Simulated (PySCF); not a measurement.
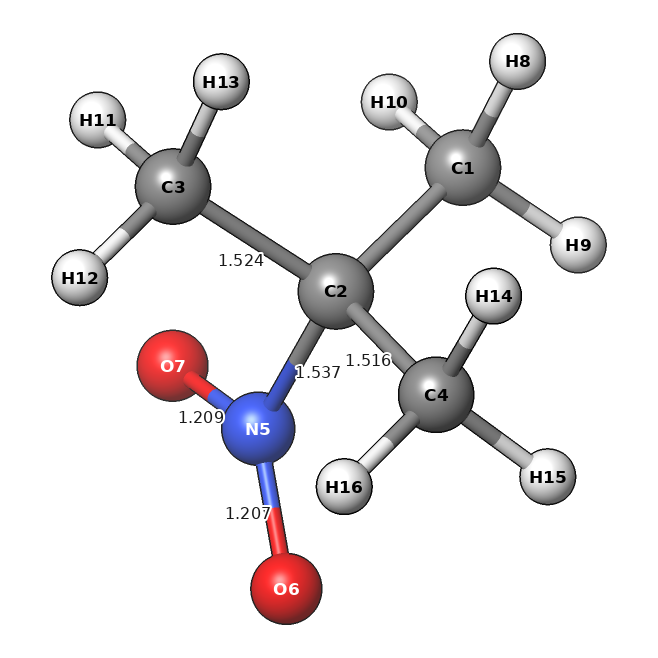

Bond lengths are marked in Å; every bond is drawn as one stick. The geometry was computed by an optimisation with PBE0-D3(BJ)/def2-SVP. No frequency run is at hand to confirm it as a minimum.

> Assign a bond order to each marked bond.

C2–C3 single; C2–C4 single; C2–N5 single; N5–O6 delocalised (between two orders); N5–O7 delocalised (between two orders). This is one Lewis structure.

> Write the SMILES.

CC(C)(C)[N+](=O)[O-]

Cost: the PBE0-D3(BJ)/def2-SVP geometry optimisation behind this (16 atoms in its input) needed 57 s (wall time) on one thread of Arm Neoverse V1, with a peak memory of 0.59 GiB. The host was shared with other jobs, which can slow a run.
